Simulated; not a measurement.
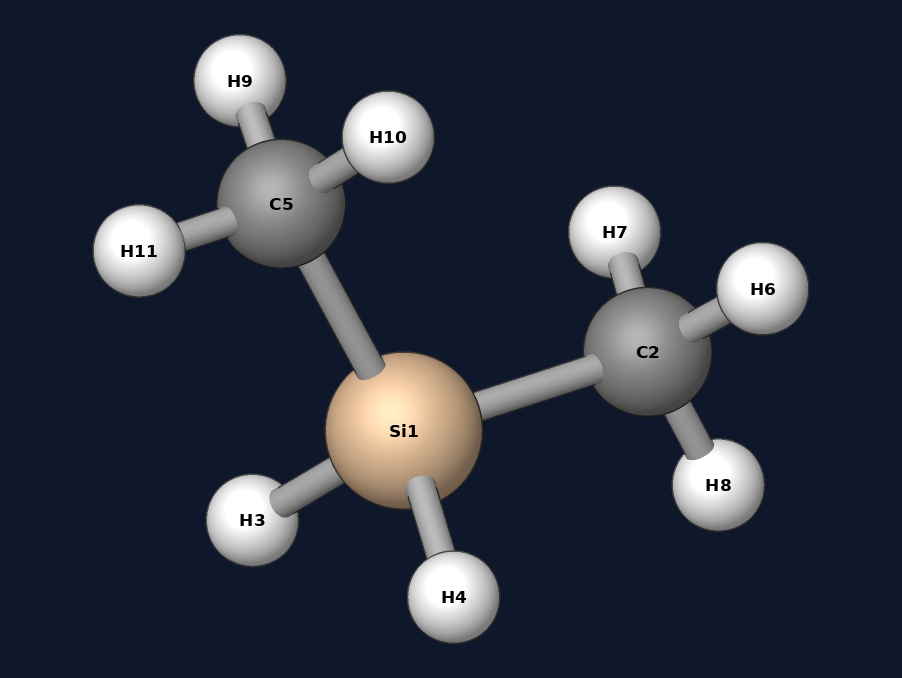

The questions are on Mulliken charges. The computed structure is the end point of a PBE0-D4/def2-TZVP optimisation. Level of theory: RKS PBE0-D4/def2-TZVP.

List the Mulliken charges.

```json
{"atom": "Si1", "value (e)": "0.24"}
{"atom": "C2", "value (e)": "−0.50"}
{"atom": "H3", "value (e)": "−0.04"}
{"atom": "H4", "value (e)": "−0.04"}
{"atom": "C5", "value (e)": "−0.50"}
{"atom": "H6", "value (e)": "0.14"}
{"atom": "H7", "value (e)": "0.14"}
{"atom": "H8", "value (e)": "0.14"}
{"atom": "H9", "value (e)": "0.14"}
{"atom": "H10", "value (e)": "0.14"}
{"atom": "H11", "value (e)": "0.14"}
```

Mulliken values depend strongly on the basis set and can even reverse the polarity of a bond.

Cost: the PBE0-D4/def2-TZVP vibrational analysis behind this (11 atoms in its input) took 76 s (wall time) on 8 threads of Intel Xeon at 2.5 GHz. The host was shared with other jobs. The program was a development build.
